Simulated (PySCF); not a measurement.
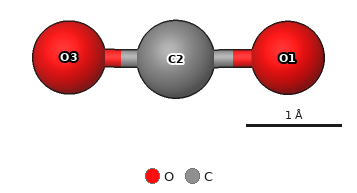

Figure 1. The starting structure (ball-and-stick view, seen on its broad side; atoms are numbered from 1 in the order of the input).

## Geometry relaxation of CO₂ (charge +1)

- system: CO₂, charge +1, multiplicity 2
- method: B3LYP/6-31G*, UKS (PySCF 2.14.0)

The atoms were displaced at random from an optimised geometry. The geometry is that of the parent species in another charge or spin state. Figures and captions count atoms from 1; the log counts them from 0 in places.

The program's output:
```
#|     Arguments passed to driver run_optimizer():      |#
customengine              <pyscf.geomopt.geometric_solver.PySCFEngine object>
maxiter                   80
----------------------------------------------------------
Custom engine selected.
Bonds will be generated from interatomic distances less than 1.20 times sum of covalent radii
9 internal coordinates being used (instead of 9 Cartesians)
Internal coordinate system (atoms numbered from 1):
Distance 1-2
Distance 2-3
LinearAngleX 1-2-3
LinearAngleY 1-2-3
Translation-X 1-3
Translation-Y 1-3
Translation-Z 1-3
Rotation-A 1-3
Rotation-B 1-3
Rotation-C 1-3
<class 'geometric.internal.Distance'> : 2
<class 'geometric.internal.LinearAngle'> : 2
<class 'geometric.internal.TranslationX'> : 1
<class 'geometric.internal.TranslationY'> : 1
<class 'geometric.internal.TranslationZ'> : 1
<class 'geometric.internal.RotationA'> : 1
<class 'geometric.internal.RotationB'> : 1
<class 'geometric.internal.RotationC'> : 1
> ===== Optimization Info: ====
> Job type: Energy minimization
> Maximum number of optimization cycles: 80
> Initial / maximum trust radius (Angstrom): 0.100 / 0.300
> Convergence Criteria:
> Will converge when all 5 criteria are reached:
>  |Delta-E| < 1.00e-06
>  RMS-Grad  < 3.00e-04
>  Max-Grad  < 4.50e-04
>  RMS-Disp  < 1.20e-03
>  Max-Disp  < 1.80e-03
> === End Optimization Info ===

Geometry optimization cycle 1
Cartesian coordinates (Angstrom)
 Atom        New coordinates             dX        dY        dZ
   O   0.407312  -1.101063   0.094356    0.000000  0.000000  0.000000
   C  -0.003630  -0.000590  -0.009723    0.000000  0.000000  0.000000
   O  -0.369097   1.058505  -0.089255    0.000000  0.000000  0.000000

WARN: Mole.unit (angstrom) is changed to Bohr

WARN: HOMO -0.435225549329636 >= LUMO -0.435225549329637

converged SCF energy = -188.071729299671  <S^2> = 0.77377259  2S+1 = 2.023633
--------------- SecondOrderUKS_Scanner gradients ---------------
         x                y                z
0 O    -0.0128358894     0.0374908583    -0.0027476735
1 C    -0.0219142691     0.0597159459    -0.0053825044
2 O     0.0347473086    -0.0972046904     0.0081298281
----------------------------------------------
cycle 1: E = -188.0717293  dE = -188.072  norm(grad) = 0.127966
Step    0 : Gradient = 7.388e-02/1.035e-01 (rms/max) Energy = -188.0717292997
Hessian Eigenvalues: 5.00000e-02 5.00000e-02 5.00000e-02 ... 2.50000e-01 1.15953e+00 1.55253e+00

Geometry optimization cycle 2
Cartesian coordinates (Angstrom)
 Atom        New coordinates             dX        dY        dZ
   O   0.413686  -1.124251   0.095046    0.006374 -0.023188  0.000690
   C   0.001635  -0.004583  -0.006766    0.005265 -0.003993  0.002957
   O  -0.380645   1.085619  -0.092890   -0.011548  0.027114 -0.003635
converged SCF energy = -188.076472730503  <S^2> = 0.77895758  2S+1 = 2.0287509
--------------- SecondOrderUKS_Scanner gradients ---------------
         x                y                z
0 O     0.0024009174    -0.0047737521     0.0008749517
1 C    -0.0109648195     0.0273204731    -0.0031097668
2 O     0.0085621275    -0.0225454220     0.0022343364
----------------------------------------------
cycle 2: E = -188.076472731  dE = -0.00474343  norm(grad) = 0.0386293
Step    1 : Displace = 2.246e-02/2.973e-02 (rms/max) Trust = 1.000e-01 (=) Grad = 2.230e-02/2.960e-02 (rms/max) E (change) = -188.0764727305 (-4.743e-03) Quality = 1.143
Hessian Eigenvalues: 5.00000e-02 5.00000e-02 5.00000e-02 ... 2.48650e-01 1.17253e+00 1.27386e+00

Geometry optimization cycle 3
Cartesian coordinates (Angstrom)
 Atom        New coordinates             dX        dY        dZ
   O   0.413071  -1.126764   0.094298   -0.000615 -0.002512 -0.000748
   C   0.005650  -0.007756  -0.004529    0.004016 -0.003173  0.002238
   O  -0.383975   1.091253  -0.094361   -0.003330  0.005633 -0.001471
converged SCF energy = -188.076854369574  <S^2> = 0.78040466  2S+1 = 2.030177
--------------- SecondOrderUKS_Scanner gradients ---------------
         x                y                z
0 O     0.0034600500    -0.0085399285     0.0009935269
1 C    -0.0066081469     0.0164242931    -0.0018822040
2 O     0.0031468668    -0.0078834435     0.0008883426
----------------------------------------------
cycle 3: E = -188.07685437  dE = -0.000381639  norm(grad) = 0.0218105
Step    2 : Displace = 5.273e-03/6.753e-03 (rms/max) Trust = 1.414e-01 (+) Grad = 1.259e-02/1.780e-02 (rms/max) E (change) = -188.0768543696 (-3.816e-04) Quality = 1.408
Hessian Eigenvalues: 4.99997e-02 5.00000e-02 5.00000e-02 ... 2.48388e-01 5.83280e-01 1.56975e+00

Geometry optimization cycle 4
Cartesian coordinates (Angstrom)
 Atom        New coordinates             dX        dY        dZ
   O   0.410989  -1.125731   0.093172   -0.002082  0.001033 -0.001125
   C   0.010218  -0.011847  -0.002061    0.004568 -0.004091  0.002468
   O  -0.386371   1.094244  -0.095680   -0.002396  0.002991 -0.001318
converged SCF energy = -188.077038444411  <S^2> = 0.78106608  2S+1 = 2.0308285
--------------- SecondOrderUKS_Scanner gradients ---------------
         x                y                z
0 O     0.0021002781    -0.0057039996     0.0005188564
1 C    -0.0021104089     0.0056113221    -0.0005426642
2 O     0.0000098448     0.0000928794     0.0000237177
----------------------------------------------
cycle 4: E = -188.077038444  dE = -0.000184075  norm(grad) = 0.00857091
Step    3 : Displace = 4.715e-03/6.572e-03 (rms/max) Trust = 2.000e-01 (+) Grad = 4.948e-03/6.100e-03 (rms/max) E (change) = -188.0770384444 (-1.841e-04) Quality = 1.286
Hessian Eigenvalues: 4.99987e-02 5.00000e-02 5.00000e-02 ... 2.48388e-01 4.23042e-01 1.60460e+00

Geometry optimization cycle 5
Cartesian coordinates (Angstrom)
 Atom        New coordinates             dX        dY        dZ
   O   0.409564  -1.123776   0.092637   -0.001425  0.001955 -0.000535
   C   0.012110  -0.014043  -0.001119    0.001892 -0.002195  0.000942
   O  -0.386801   1.094458  -0.096076   -0.000430  0.000214 -0.000396
converged SCF energy = -188.077071841745  <S^2> = 0.78095297  2S+1 = 2.0307171
--------------- SecondOrderUKS_Scanner gradients ---------------
         x                y                z
0 O     0.0004483079    -0.0014196533     0.0000767052
1 C    -0.0000215756     0.0004159636     0.0000523959
2 O    -0.0004265811     0.0010035569    -0.0001290790
----------------------------------------------
cycle 5: E = -188.077071842  dE = -3.33973e-05  norm(grad) = 0.00189849
Step    4 : Displace = 2.117e-03/2.767e-03 (rms/max) Trust = 2.828e-01 (+) Grad = 1.096e-03/1.491e-03 (rms/max) E (change) = -188.0770718417 (-3.340e-05) Quality = 1.132
Hessian Eigenvalues: 4.99956e-02 5.00000e-02 5.00000e-02 ... 2.48388e-01 4.03033e-01 1.41844e+00

Geometry optimization cycle 6
Cartesian coordinates (Angstrom)
 Atom        New coordinates             dX        dY        dZ
   O   0.409319  -1.123174   0.092650   -0.000245  0.000601  0.000013
   C   0.012034  -0.014346  -0.001219   -0.000075 -0.000303 -0.000100
   O  -0.386484   1.094163  -0.095989    0.000317 -0.000295  0.000087
converged SCF energy = -188.077073559021  <S^2> = 0.7808575  2S+1 = 2.0306231
--------------- SecondOrderUKS_Scanner gradients ---------------
         x                y                z
0 O     0.0000373212    -0.0002215367    -0.0000120386
1 C     0.0001220605    -0.0000900716     0.0000693387
2 O    -0.0001592632     0.0003115074    -0.0000572802
----------------------------------------------
cycle 6: E = -188.077073559  dE = -1.71728e-06  norm(grad) = 0.000451795
Step    5 : Displace = 4.826e-04/6.528e-04 (rms/max) Trust = 3.000e-01 (+) Grad = 2.608e-04/3.545e-04 (rms/max) E (change) = -188.0770735590 (-1.717e-06) Quality = 1.184
Hessian Eigenvalues: 4.99558e-02 5.00000e-02 5.00000e-02 ... 2.48388e-01 4.31183e-01 1.12508e+00

Geometry optimization cycle 7
Cartesian coordinates (Angstrom)
 Atom        New coordinates             dX        dY        dZ
   O   0.409266  -1.123053   0.092720   -0.000052  0.000122  0.000070
   C   0.011815  -0.014377  -0.001374   -0.000219 -0.000031 -0.000155
   O  -0.386218   1.094078  -0.095906    0.000266 -0.000085  0.000084
converged SCF energy = -188.077073707163  <S^2> = 0.7808299  2S+1 = 2.0305959
--------------- SecondOrderUKS_Scanner gradients ---------------
         x                y                z
0 O    -0.0000228376     0.0000095391    -0.0000160727
1 C     0.0000438268     0.0000010982     0.0000303214
2 O    -0.0000209323    -0.0000106862    -0.0000142396
----------------------------------------------
cycle 7: E = -188.077073707  dE = -1.48142e-07  norm(grad) = 6.68386e-05
```

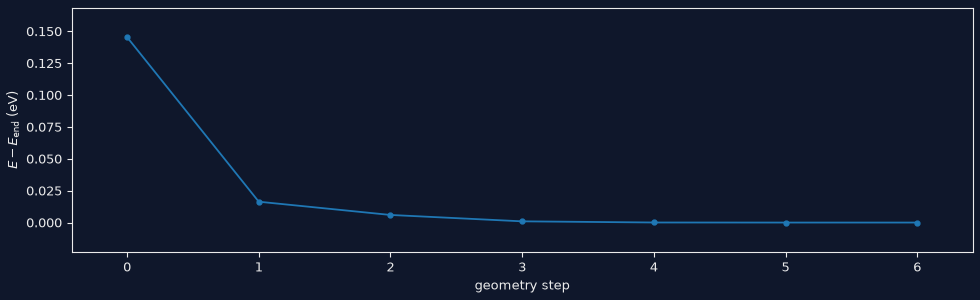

Figure 2. Progress of the relaxation, step by step (steps are counted from 0).

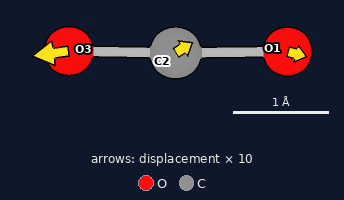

Figure 3. The starting structure with the displacements as yellow arrows, magnified 10 times (ball-and-stick view, seen on its broad side). The two geometries are laid on each other by the best rigid fit. After 6 geometry steps the energy has fallen by 0.145 eV. Largest force component: 5 eV/Å at the start, 0.0023 eV/Å at the end. The atom that moves furthest after the best rigid fit is O3 (0.040 Å). By element the largest moves are O 0.040 Å, C 0.022 Å. Among the contacts that change: C2–O3 1.123 → 1.182 Å. (Atoms are counted from 1 in the order of the input.)

```
Step    6 : Displace = 2.266e-04/2.687e-04 (rms/max) Trust = 3.000e-01 (=) Grad = 3.859e-05/5.330e-05 (rms/max) E (change) = -188.0770737072 (-1.481e-07) Quality = 1.135
Hessian Eigenvalues: 4.99558e-02 5.00000e-02 5.00000e-02 ... 2.48388e-01 4.31183e-01 1.12508e+00
Converged! =D

converged: True
O           0.40926627       -1.12305255        0.09272045
C           0.01181533       -0.01437740       -0.00137443
O          -0.38621807        1.09407753       -0.09590554

WARN: HOMO -0.428447993133972 >= LUMO -0.428447993133972

converged SCF energy = -188.077073690719  <S^2> = 0.78082974  2S+1 = 2.0305957
total energy: -188.07707369 hartree
Mode                                 0                   1                   2
Irrep
Freq [cm^-1]                      461.4943            554.5951           1305.6206
Reduced mass [au]                  12.8878             12.8878             15.9990
Force const [Dyne/A]                1.6172              2.3355             16.0685
Char temp [K]                     663.9875            797.9389           1878.4974
Normal mode                   x     y     z       x     y     z       x     y     z
       0   O                -0.03 -0.02 -0.08   -0.08 -0.03  0.04   -0.06  0.17 -0.01
       1   C                 0.09  0.05  0.22    0.21  0.07 -0.10    0.00  0.00  0.00
       2   O                -0.03 -0.02 -0.08   -0.08 -0.02  0.04    0.06 -0.17  0.01
Mode                                 3
Irrep
Freq [cm^-1]                     1503.8187
Reduced mass [au]                  12.8878
Force const [Dyne/A]               17.1719
Char temp [K]                    2163.6603
Normal mode                   x     y     z
       0   O                 0.03 -0.09  0.01
       1   C                -0.08  0.23 -0.02
       2   O                 0.03 -0.09  0.01
temperature 298.1500 [K]
pressure 101325.00 [Pa]
Rotational constants [GHz] 400864091.26737 11.31373 11.31373
Symmetry number 1
Zero-point energy (ZPE) 0.00872 [Eh]   22881.743 [J/mol]
                           tot       elec      trans        rot        vib
Entropy [J/mol/K]       228.056      5.763    155.944     60.764      5.585
Cv [J/mol/K]             32.017      0.000     12.472      8.314     11.231
Cp [J/mol/K]             40.332      0.000     20.786      8.314     11.231
Internal energy [J/mol]                      3718.434   2478.956  24080.840
Internal energy [Eh]   -188.06554  -188.07707
Enthalpy [J/mol]                             6197.391   2478.956  24080.840
Enthalpy [Eh]          -188.06460
Gibbs free energy [J/mol]                  -40297.197 -15637.978  22415.794
Gibbs free energy [Eh] -188.09050
```

Trajectory as extended XYZ (Å, eV, eV/Å), 7 frames, from step=0 to step=6:
```
3
Properties=species:S:1:pos:R:3:forces:R:3 step=0 energy=-5117.69247
O     0.4073   -1.1011    0.0944    0.6600  -1.9279   0.1413
C    -0.0036   -0.0006   -0.0097    1.1269  -3.0707   0.2768
O    -0.3691    1.0585   -0.0893   -1.7868   4.9985  -0.4181
3
Properties=species:S:1:pos:R:3:forces:R:3 step=1 energy=-5117.82154
O     0.4137   -1.1243    0.0950   -0.1235   0.2455  -0.0450
C     0.0016   -0.0046   -0.0068    0.5638  -1.4049   0.1599
O    -0.3806    1.0856   -0.0929   -0.4403   1.1593  -0.1149
3
Properties=species:S:1:pos:R:3:forces:R:3 step=2 energy=-5117.83193
O     0.4131   -1.1268    0.0943   -0.1779   0.4391  -0.0511
C     0.0056   -0.0078   -0.0045    0.3398  -0.8446   0.0968
O    -0.3840    1.0913   -0.0944   -0.1618   0.4054  -0.0457
3
Properties=species:S:1:pos:R:3:forces:R:3 step=3 energy=-5117.83694
O     0.4110   -1.1257    0.0932   -0.1080   0.2933  -0.0267
C     0.0102   -0.0118   -0.0021    0.1085  -0.2885   0.0279
O    -0.3864    1.0942   -0.0957   -0.0005  -0.0048  -0.0012
3
Properties=species:S:1:pos:R:3:forces:R:3 step=4 energy=-5117.83785
O     0.4096   -1.1238    0.0926   -0.0231   0.0730  -0.0039
C     0.0121   -0.0140   -0.0011    0.0011  -0.0214  -0.0027
O    -0.3868    1.0945   -0.0961    0.0219  -0.0516   0.0066
3
Properties=species:S:1:pos:R:3:forces:R:3 step=5 energy=-5117.83789
O     0.4093   -1.1232    0.0926   -0.0019   0.0114   0.0006
C     0.0120   -0.0143   -0.0012   -0.0063   0.0046  -0.0036
O    -0.3865    1.0942   -0.0960    0.0082  -0.0160   0.0029
3
Properties=species:S:1:pos:R:3:forces:R:3 step=6 energy=-5117.83790
O     0.4093   -1.1231    0.0927    0.0012  -0.0005   0.0008
C     0.0118   -0.0144   -0.0014   -0.0023  -0.0001  -0.0016
O    -0.3862    1.0941   -0.0959    0.0011   0.0006   0.0007
```

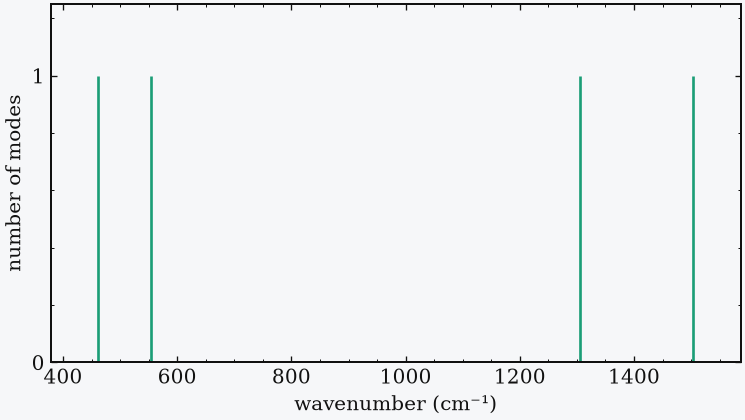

Figure 4. Harmonic vibrational wavenumbers from the force constants; neighbouring modes closer than 5 cm⁻¹ are counted in one stick. 4 modes from 461 to 1504 cm⁻¹, none imaginary.

This output came from the following input.

The input (input.py):
```python
from pyscf import gto, dft, symm
from pyscf.hessian import thermo
from pyscf.geomopt.geometric_solver import kernel as optimise

system = gto.M(
    atom=[
    ('O', (0.407312, -1.101063, 0.094356)),
    ('C', (-0.003630, -0.000590, -0.009723)),
    ('O', (-0.369097, 1.058505, -0.089255)),
],
    basis='6-31g*',
    charge=1,
    spin=1,
    max_memory=1860,
    verbose=3,
)

myscf = dft.UKS(system)
myscf.xc = 'b3lyp'
myscf.conv_tol = 1e-10
myscf.grids.level = 4
myscf = myscf.newton()
converged, mol_eq = optimise(myscf, maxsteps=80)
print('converged:', converged)
print(mol_eq.tostring())

myscf.reset(mol_eq)
system = mol_eq
myscf.kernel()
etot = myscf.e_tot
print(f'total energy: {etot:.8f} hartree')
hess = myscf.Hessian().kernel()
modes = thermo.harmonic_analysis(system, hess)
thermo.dump_normal_mode(system, modes)
symm.geom.TOLERANCE = 1e-3  # for the symmetry number
th = thermo.thermo(myscf, modes['freq_au'], 298.15, 101325)
thermo.dump_thermo(system, th)
```

Command:
```bash
OMP_NUM_THREADS=1 python input.py
```

Key numbers:

```csv
quantity,value
outcome,converged
total energy,−188.077074 hartree
basis functions,42
⟨S²⟩,0.781
zero-point energy,0.008715 hartree
"wavenumbers, lowest and highest",461 and 1504 cm⁻¹
hardware,"1 thread of Arm Neoverse V1, 24 GiB of memory available, shared host"
wall time,77 s
peak memory,0.79 GiB
```

Notes:

The record of the run, not the program, notes: dipole of an ion depends on the origin; symmetry number missed.
